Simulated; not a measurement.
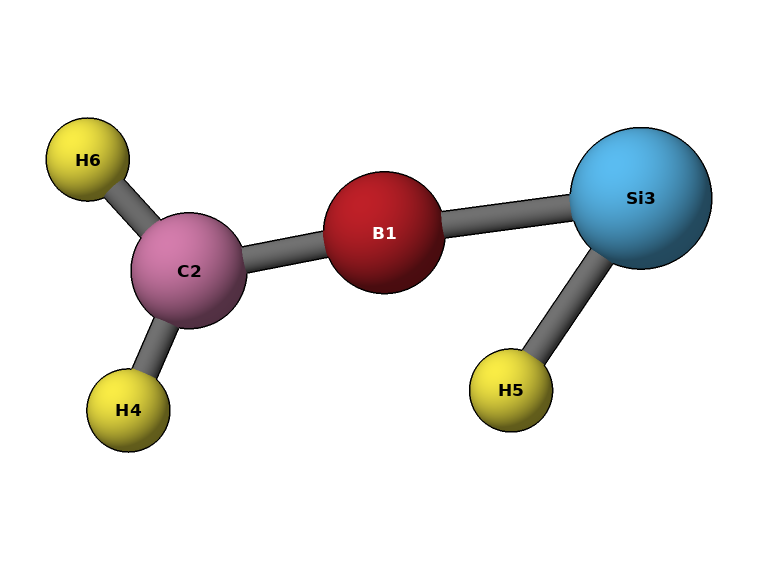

The questions are on Mulliken charges. Computed geometry: PBE0-D4/def2-TZVP optimisation. No frequency run is at hand to confirm it as a minimum. Properties computed with RKS PBE0-D4/def2-TZVP.

Give the Mulliken charges atom by atom.

```tsv
atom	value (e)
B1	−0.14
C2	−0.23
Si3	−0.01
H4	0.15
H5	0.07
H6	0.15
```

Mulliken values depend strongly on the basis set and can even reverse the polarity of a bond.

Cost: the PBE0-D4/def2-TZVP run behind this (6 atoms in its input) took 14 s of wall time on 2 threads of Arm Neoverse V2. The host was shared, and the program was a development build.
